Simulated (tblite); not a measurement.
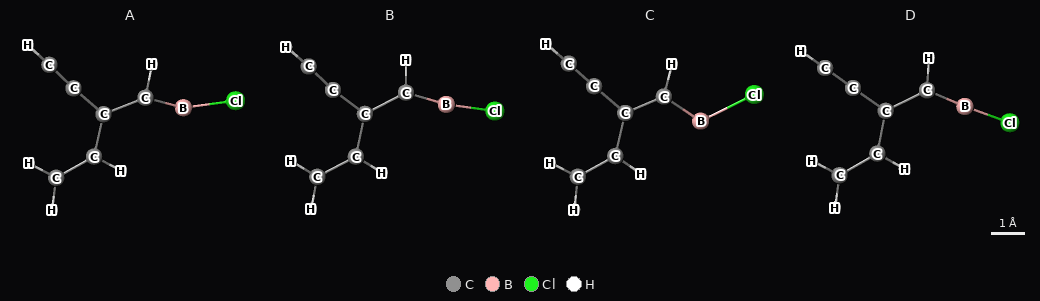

4 geometries from one relaxation of C₆H₅BCl (multiplicity 2), in shuffled order. A ball-and-stick model, seen at a tilt.

These are results of tblite 0.8.0, GFN2-xTB geometry optimisation, gas phase, not measurements. 

Q: Put them in the order of the run, from the start to the converged end.

A: C, A, B, D. They are steps 0, 7, 27, 51, at +27.6 kcal/mol, +5.87 kcal/mol, +0.78 kcal/mol relative to the last. Over 51 geometry steps the energy falls by 27.6 kcal/mol. The Cl atom moves most after the best rigid fit: 0.95 Å. Largest moves by element: Cl 0.95 Å, B 0.50 Å, H 0.28 Å, C 0.22 Å. Some distances before and after: B–Cl 1.849 → 1.635 Å, B–C 1.555 → 1.415 Å, C–C 1.307 → 1.428 Å, C–C 1.444 → 1.398 Å. Bond angles that change, for instance: C–B–Cl 118.6° → 177.0°, C–C–H 120.3° → 113.7°, C–C–B 123.7° → 129.3°. Cost: 0.38 s on 1 thread of Arm Neoverse V1, with other jobs on the host.
